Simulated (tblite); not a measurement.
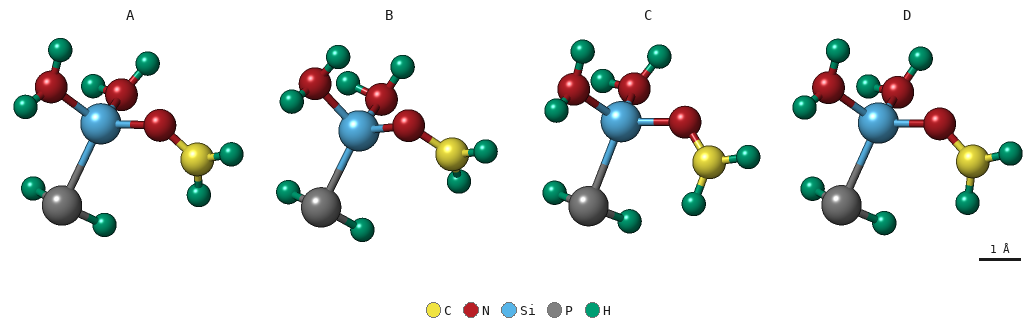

4 geometries from one relaxation of CH8N3PSi, in shuffled order. The picture is a ball-and-stick view, seen from a free direction.

Level of theory: GFN2-xTB geometry optimisation, gas phase in tblite. 

Question: Order the frames from highest to lowest energy.

Answer: B, A, D, C. They are steps 0, 49, 60, 111, at +1.303 eV, +0.063 eV, +0.034 eV relative to the last. After 111 geometry steps the energy has fallen by 1.303 eV. The atom that moves furthest after the best rigid fit is an H atom (1.27 Å). By element the largest moves are H 1.27 Å, N 0.65 Å, Si 0.27 Å, C 0.26 Å, P 0.21 Å. Among the contacts that change: P–Si 2.135 → 2.254 Å, N–Si 1.675 → 1.748 Å, N–Si 1.657 → 1.725 Å, C–N 1.302 → 1.246 Å. Bond angles that change, for instance: N–Si–N 98.2° → 113.8°, Si–N–H 104.5° → 117.5°, Si–N–H 106.4° → 118.1°. Among other motions, groups turn about N–Si by about 65°.

Time and hardware: the GFN2-xTB geometry optimisation behind this (14 atoms in its input) needed 0.71 s of wall time on one thread of Arm Neoverse V1, with a peak memory of 0.18 GiB. The host was shared with other jobs, which can slow a run.
